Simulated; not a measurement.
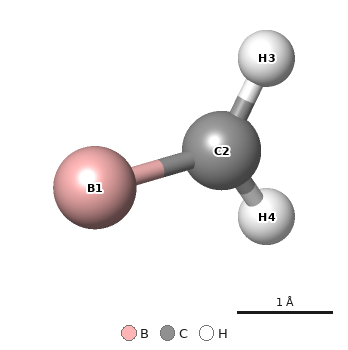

This is the input geometry for a constrained relaxation of CH2B (multiplicity 2). The picture is a ball-and-stick view, seen at a tilt.

Method: UKS PBE0-D4/def2-TZVP.

Input
```yaml
crystal:
  periodic: [false, false, false]
  atoms:
    - {symbol: B, position_ang: [0.154037, -0.971637, 0.880814]}
    - {symbol: C, position_ang: [-0.033318, 0.210096, -0.190466]}
    - {symbol: H, position_ang: [0.550944, 1.123703, -0.136852]}
    - {symbol: H, position_ang: [-0.750156, 0.132929, -1.002311]}
basis:
  gaussian: {orbitals: def2-TZVP}
magnetization: {spin_polarized: true, initial_magnetization: 1}
hamiltonian: {xc: pbe0, dispersion: d4}
relax: {f_tol: 0.005, max_steps: 200, constraints: [{distance: [0, 1]}]}
```

> Predict the outcome.

Over 6 geometry steps the energy falls by 9.97 kJ/mol. Largest force component: 0.64 eV/Å at the start, 0.00032 eV/Å at the end. The atom that moves furthest after the best rigid fit is C2 (0.16 Å). By element the largest moves are C 0.16 Å, H 0.06 Å, B 0.05 Å. Some distances before and after: C2–H3 1.086 → 1.090 Å. Among the angles between lasting bonds that change: B1–C2–H3 121.6° → 117.5°.

The structure at the end:

```xyz
4

B     0.1216   -0.9352    0.8879
C     0.0779    0.1531   -0.2923
H     0.5102    1.1329   -0.0904
H    -0.7881    0.1443   -0.9540
```

The end point in the same view:

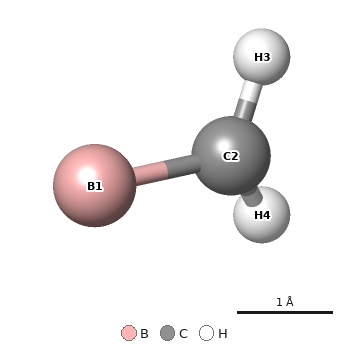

The run behind this (4 atoms in its input) needed 7 s (wall time) on 2 threads (processor not recorded). The program was a development build.
